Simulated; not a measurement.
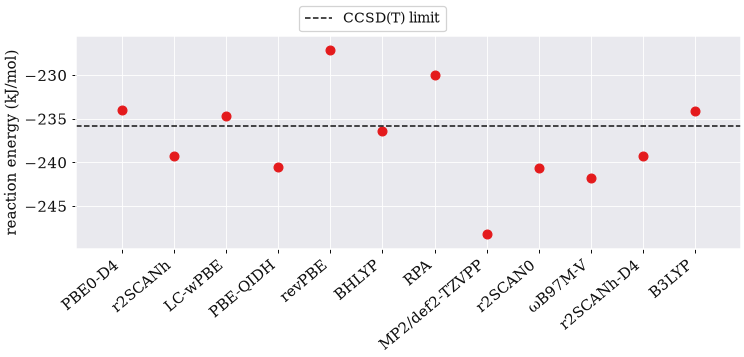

Electronic reaction energy of BSiH₃F₂ (B[SiH](F)F) + C₃H₉FGeO (CC(C)[O][GeH2][F]) → C₃H₈F₂Si (CC(C)[SiH](F)F) + BGeH₄OF (B[O][GeH2][F]) (SMILES in brackets) at several levels (functionals in def2-TZVPP unless a basis is named), isolated molecules at PBE0-D4 triple-zeta geometries, minima by their frequencies, no zero-point or thermal terms. The line is frozen-core CCSD(T) at the basis limit (MP2 extrapolated from triple and quadruple zeta, plus CCSD(T) less MP2 in a smaller set). PBE-QIDH and RPA hold a correlation term that converges slowly with the basis, so part of the distance to the limit is basis error. No dispersion term is added to r2SCANh, LC-wPBE, PBE-QIDH, revPBE, BHLYP, r2SCAN0 and B3LYP. The distance of MP2/def2-TZVPP to the limit includes basis error.

**What range do the values span, the line included?**

From −248.3 kJ/mol (MP2/def2-TZVPP) to −227.2 kJ/mol (revPBE).

**Give the values.**

| level | kJ/mol | less CCSD(T) limit |
| --- | --- | --- |
| PBE0-D4 | −234.0 | 1.9 |
| r2SCANh | −239.2 | −3.4 |
| LC-wPBE | −234.7 | 1.2 |
| PBE-QIDH | −240.5 | −4.6 |
| revPBE | −227.2 | 8.7 |
| BHLYP | −236.4 | −0.5 |
| RPA | −230.0 | 5.9 |
| MP2/def2-TZVPP | −248.3 | −12.4 |
| r2SCAN0 | −240.6 | −4.7 |
| ωB97M-V | −241.8 | −5.9 |
| r2SCANh-D4 | −239.3 | −3.4 |
| B3LYP | −234.0 | 1.8 |
| CCSD(T) limit | −235.9 | 0.0 |

Known limits of this run: no scalar relativity up to krypton; outer-core shells are correlated without core-valence functions, which makes the correlated values less sure; one conformer of each flexible molecule.
